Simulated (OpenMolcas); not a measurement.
## Single-point calculation of AlNH4

AlNH4, computed with HF/STO-3G, RHF (OpenMolcas 26.06).

A bond length was changed on purpose from its optimised value.

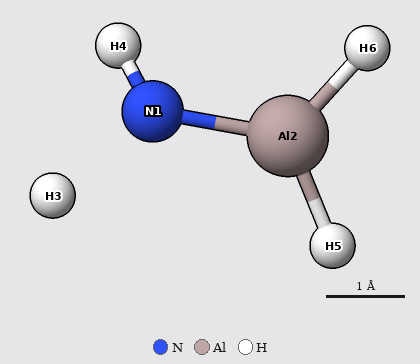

**Figure 1.** The structure (ball-and-stick view, seen on its broad side; atoms are numbered from 1 in the order of the input). Sticks mark near contacts.

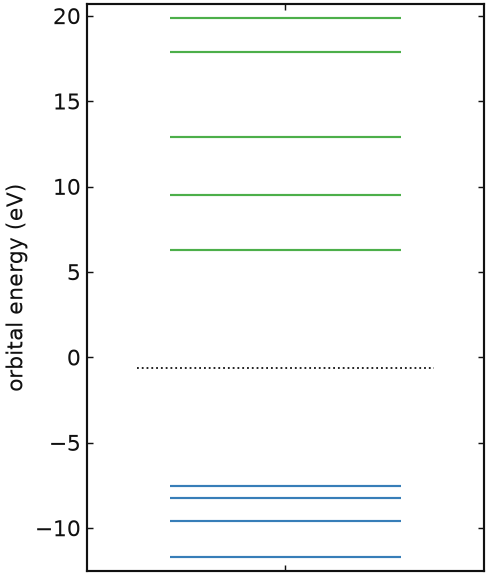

**Figure 2.** Orbital energies near the frontier; the dotted line parts filled from empty levels, and levels within 0.02 eV of each other stand side by side. Highest filled −7.52 eV, lowest empty 6.27 eV, 13.79 eV apart.

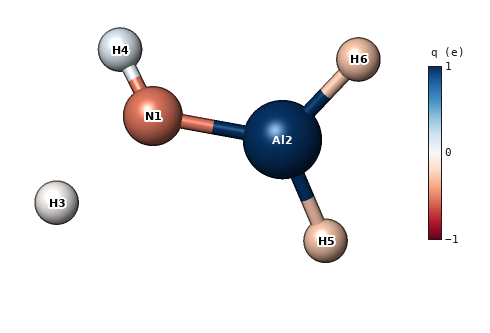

**Figure 3.** Mulliken charges, as the colour of each atom (ball-and-stick view, seen at a tilt; atoms are numbered from 1 in the order of the input). By element: N −0.54, Al +0.99 and H −0.28 to +0.13 e.

The input and output of the run follow.

### Input file
```
* AlH4N Hartree-Fock
>>> EXPORT MOLCAS_PRINT=2

&GATEWAY
 BasLib=$CurrDir
 Coord=struct.xyz
 Basis=STO-3G
 Group=NoSym

&SEWARD

&SCF
 PrOrbitals=1 1
```

### File struct.xyz
```
6

N     -0.350453    -0.465220     0.521338
Al    -0.407813     1.300980     0.362948
H      0.544950    -1.604770    -0.502640
H     -0.833633    -1.013780     1.225458
H     -0.290013     2.006550    -1.002302
H     -0.581813     2.218190     1.589498
```

Launch command:
```bash
export MOLCAS_MEM=1860
pymolcas step1.input > step1.log
```

### The program's output
```
--- Start Module: gateway ---

                                              &GATEWAY

                       available to each process: 1.9 GB of memory, 1 thread

 Basis Set     1 Label: N.STO-3G
 Basis set is read from library:.
 basistype.tbl is not found

 Basis Set     2 Label: AL.STO-3G
 Basis set is read from library:.
 basistype.tbl is not found

 Basis Set     3 Label: H.STO-3G
 Basis set is read from library:.
 basistype.tbl is not found

++    Symmetry information:
      ---------------------

                    Character Table for C1

                             E
                    a        1  x, y, xy, Rz, z, xz, Ry, yz, Rx, I
--

++    Basis set information:
      ----------------------

      Basis set label: N.STO-3G.........

      Electronic valence basis set:
      ------------------
      Associated Effective Charge   7.000000 au
      Associated Actual Charge      7.000000 au
      Nuclear Model: Point charge

      Shell  nPrim  nBasis  Cartesian Spherical Contaminant
         s       6       2        X
         p       3       1        X

      Basis set label: AL.STO-3G.........

      Electronic valence basis set:
      ------------------
      Associated Effective Charge  13.000000 au
      Associated Actual Charge     13.000000 au
      Nuclear Model: Point charge

      Shell  nPrim  nBasis  Cartesian Spherical Contaminant
         s       9       3        X
         p       6       2        X

      Basis set label: H.STO-3G.........

      Electronic valence basis set:
      ------------------
      Associated Effective Charge   1.000000 au
      Associated Actual Charge      1.000000 au
      Nuclear Model: Point charge

      Shell  nPrim  nBasis  Cartesian Spherical Contaminant
         s       3       1        X
--

++    Molecular structure info:
      -------------------------

                    ************************************************
                    **** Cartesian Coordinates / bohr, angstrom ****
                    ************************************************

     Center  Label                x              y              z                     x              y              z
        1      N1              -0.662260      -0.879138       0.985186             -0.350453      -0.465220       0.521338
        2      AL2             -0.770655       2.458496       0.685872             -0.407813       1.300980       0.362948
        3      H3               1.029806      -3.032576      -0.949852              0.544950      -1.604770      -0.502640
        4      H4              -1.575338      -1.915767       2.315780             -0.833633      -1.013780       1.225458
        5      H5              -0.548045       3.791830      -1.894076             -0.290013       2.006550      -1.002302
        6      H6              -1.099467       4.191772       3.003716             -0.581813       2.218190       1.589498

                    ***************************************
                    *    InterNuclear Distances / bohr    *
                    ***************************************

               1 N1            2 AL2           3 H3            4 H4            5 H5            6 H6
    1 N1       0.000000
    2 AL2      3.352781        0.000000
    3 H3       3.353320        6.005757        0.000000
    4 H4       1.918017        4.736907        4.324164        0.000000
    5 H5       5.488273        2.912640        7.067792        7.166232        0.000000
    6 H6       5.475376        2.912861        8.506215        6.164554        4.944936        0.000000

                    *******************************************
                    *    InterNuclear Distances / angstrom    *
                    *******************************************

               1 N1            2 AL2           3 H3            4 H4            5 H5            6 H6
    1 N1       0.000000
    2 AL2      1.774215        0.000000
    3 H3       1.774500        3.178110        0.000000
    4 H4       1.014971        2.506663        2.288249        0.000000
    5 H5       2.904269        1.541303        3.740115        3.792207        0.000000
    6 H6       2.897444        1.541420        4.501295        3.262142        2.616747        0.000000

                    **************************************
                    *    Valence Bond Angles / degree    *
                    **************************************
                          Atom centers                 Phi
                      5 H5       2 AL2      6 H6       116.17
--

            Nuclear Potential Energy             50.26219339 au

--- Stop Module: gateway /rc=_RC_ALL_IS_WELL_ ---

--- Start Module: seward ---

                                              &SEWARD

                       available to each process: 1.9 GB of memory, 1 thread

               SEWARD will generate:
                  Multipole Moment integrals up to order  2
                  Kinetic Energy integrals
                  Nuclear Attraction integrals (point charge)
                  One-Electron Hamiltonian integrals
                  Velocity integrals
                  Orbital angular momentum around ( -0.7170   1.2680   0.7730 )
                  Velocity quadrupole around ( -0.7170   1.2680   0.7730 )
                  Two-Electron Repulsion integrals

                   Integrals are discarded if absolute value <: 1.00E-14
                   Integral cutoff threshold is set to       <: 1.00E-16

            Nuclear Potential Energy             50.26219339 au

      Basis set specifications :
      Symmetry species         a
      Basis functions           18

--- Stop Module: seward /rc=_RC_ALL_IS_WELL_ ---
--- Module seward spent 1 second ---

--- Start Module: scf ---

                                                &SCF

                       available to each process: 1.9 GB of memory, 1 thread

++    Input section:
      --------------

      Header of the integral files:

      Cartesian coordinates in angstrom:
      -----------------------------------------------------
      No.  Label        X            Y            Z
      -----------------------------------------------------
       1   N1        -0.35045300  -0.46522000   0.52133800
       2   AL2       -0.40781300   1.30098000   0.36294800
       3   H3         0.54495000  -1.60477000  -0.50264000
       4   H4        -0.83363300  -1.01378000   1.22545800
       5   H5        -0.29001300   2.00655000  -1.00230200
       6   H6        -0.58181300   2.21819000   1.58949800
      -----------------------------------------------------
      Nuclear repulsion energy =   50.26219339
--

++    Orbital specifications:
      -----------------------

      Symmetry species               1
                                     a
      Frozen orbitals                0
      Occupied orbitals             12
      Secondary orbitals             6
      Deleted orbitals               0
      Total number of orbitals      18
      Number of basis functions     18
--

      Molecular charge                           0.000

++    Optimization specifications:
      ----------------------------

      SCF Algorithm: Conventional
      Minimized density differences are used
      Number of density matrices in core                 5
      Maximum number of NDDO SCF iterations            400
      Maximum number of HF SCF iterations              400
      Threshold for SCF energy change             1.00E-09
      Threshold for density matrix                1.00E-04
      Threshold for Fock matrix                   1.50E-04
      Threshold for linear dependence             1.00E-09
      Threshold at which DIIS is turned on        1.50E-01
      Maximum depth in the DIIS procedure                5
      Maximum depth in the BFGS Hessian update          30
      Threshold at which QNR/C2DIIS is turned on  7.50E-02
      Threshold for Norm(delta) (QNR/C2DIIS)      1.00E-03
      All orbitals punched on: SCFORB
--

      Input vectors read from INPORB
      Orbital file label: *Guess orbitals

++ Convergence information
                                   SCF        iterations: Energy and convergence statistics

Iter     Tot. SCF        One-elec.       Two-elec.     Energy      Max Dij or  Max Fij      DNorm      TNorm      AccCon     Time
         Energy          Energy          Energy        Change      Delta Norm                                                in Sec.
   1  -294.615628615  -513.132809751   168.254987751   0.00E+00    4.46E-01*   1.54E-01*    7.02E+00   6.01E+01   None         0.
   2  -294.818608268  -509.961508572   164.880706919  -2.03E-01*   2.69E-01*   6.87E-02*    1.82E+00   5.97E+01   EDIIS        0.
   3  -294.858435138  -512.350735888   167.230107364  -3.98E-02*   1.51E-01*   4.40E-02*    6.20E-01   6.00E+01   EDIIS        0.
   4  -294.872929208  -511.045687889   165.910565296  -1.45E-02*   6.04E-02*   2.07E-02*    1.06E-01   5.99E+01   EDIIS        0.
   5  -294.875252307  -511.650585882   166.513140189  -2.32E-03*   4.45E-03*   6.56E-03*    1.72E-02   5.99E+01   c2DIIS       0.
   6  -294.876286374  -511.425832024   166.287352264  -1.03E-03*   1.45E-03*   6.58E-04*    3.29E-03   5.99E+01   QNRc2DIIS    0.
   7  -294.876290775  -511.426798508   166.288314346  -4.40E-06*   1.09E-03*   2.56E-04*    6.38E-04   5.99E+01   QNRc2DIIS    0.
   8  -294.876291697  -511.423779068   166.285293985  -9.22E-07*   1.21E-04    6.88E-05     4.40E-04   5.99E+01   QNRc2DIIS    0.
   9  -294.876291733  -511.424918106   166.286432987  -3.62E-08*   7.87E-05    1.35E-05     4.85E-05   5.99E+01   QNRc2DIIS    0.
  10  -294.876291739  -511.424990080   166.286504955  -6.06E-09*   1.64E-05    7.61E-06     4.77E-05   5.99E+01   QNRc2DIIS    0.
  11  -294.876291740  -511.424990422   166.286505297  -4.04E-10    4.51E-05    5.80E-06     1.61E-03   5.99E+01   QNRc2DIIS    0.

       Convergence after  11 Iterations
--

 *****************************************************************************************************************************
 *                                             SCF/KS-DFT Program, Final results                                             *
 *                                                       Final Results                                                       *
 *****************************************************************************************************************************

::    Total SCF energy                               -294.8762917395
      One-electron energy                            -511.4249904222
      Two-electron energy                             166.2865052967
      Nuclear repulsion energy                         50.2621933859
      Kinetic energy (interpolated)                   291.3029531631
      Virial theorem                                    1.0122667434
      Total spin, S(S+1)                                0.0000000000
      Total spin, S                                     0.0000000000
      Max non-diagonal density matrix element           0.0000794429
      Max non-diagonal Fock matrix element              0.0000144484

      All orbitals with orbital energies smaller than  E(LUMO)+0.5 are printed

++    Molecular orbitals:
      -------------------

      Title: SCF orbitals

      Molecular orbitals for symmetry species 1: a

          Orbital            1         2         3         4         5         6         7         8         9        10
          Energy          -57.7995  -15.2059   -4.7251   -2.9540   -2.9529   -2.9522   -0.9517   -0.5242   -0.4297   -0.3516
          Occ. No.          2.0000    2.0000    2.0000    2.0000    2.0000    2.0000    2.0000    2.0000    2.0000    2.0000

          Orbital           11        12        13        14        15        16        17
          Energy           -0.3030   -0.2762    0.2305    0.3504    0.4753    0.6577    0.7302
          Occ. No.          2.0000    2.0000    0.0000    0.0000    0.0000    0.0000    0.0000

--

++    Molecular charges:
      ------------------

      Mulliken charges per centre and basis function type
      ---------------------------------------------------

                N1      AL2     H3      H4      H5      H6
      1s       3.6229  4.9096  1.0194  0.8725  1.2806  1.2752
      2px      1.5465  2.1066  0.0000  0.0000  0.0000  0.0000
      2pz      1.2886  2.5807  0.0000  0.0000  0.0000  0.0000
      2py      1.0809  2.4164  0.0000  0.0000  0.0000  0.0000
      Total    7.5390 12.0133  1.0194  0.8725  1.2806  1.2752

      N-E     -0.5390  0.9867 -0.0194  0.1275 -0.2806 -0.2752

      Total electronic charge=   24.000000

      Total            charge=   -0.000000
--

++    Molecular properties:
      ---------------------

      Charge (e):
                      =   -0.0000
      Dipole Moment (debye):
      Origin of the operator (angstrom)=   -0.3794    0.6710    0.4090
                   X= -3.2815E-01               Y= -4.0406E-03               Z=  4.5489E-01           Total=  5.6092E-01
      Quadrupole Moment (debye*angstrom):
      Origin of the operator (angstrom)=   -0.3794    0.6710    0.4090
                  XX= -1.4658E+01              XY=  5.7016E-01              XZ= -3.1625E-01              YY= -2.0122E+01
                  YZ= -3.9996E-01              ZZ= -1.9743E+01
      In traceless form (debye*angstrom)
                  XX=  5.2743E+00              XY=  8.5525E-01              XZ= -4.7438E-01              YY= -2.9215E+00
                  YZ= -5.9993E-01              ZZ= -2.3528E+00
--

--- Stop Module: scf /rc=_RC_ALL_IS_WELL_ ---

.##################.
.# Happy landing! #.
.##################.

    Timing: Wall=2.99 User=2.34 System=0.59
```

### Results in brief

| quantity | value |
| --- | --- |
| outcome | converged |
| total energy | −294.876292 hartree |
| basis functions | 18 |
| HOMO | −7.52 eV |
| LUMO | 6.27 eV |
| dipole moment | 0.56 debye |
| hardware | 1 thread of Intel Xeon @ 2.50GHz (Skylake/Cascade Lake), 64 GiB of memory available, shared host |
| wall time | 3.6 s |
| peak memory | 0.37 GiB |
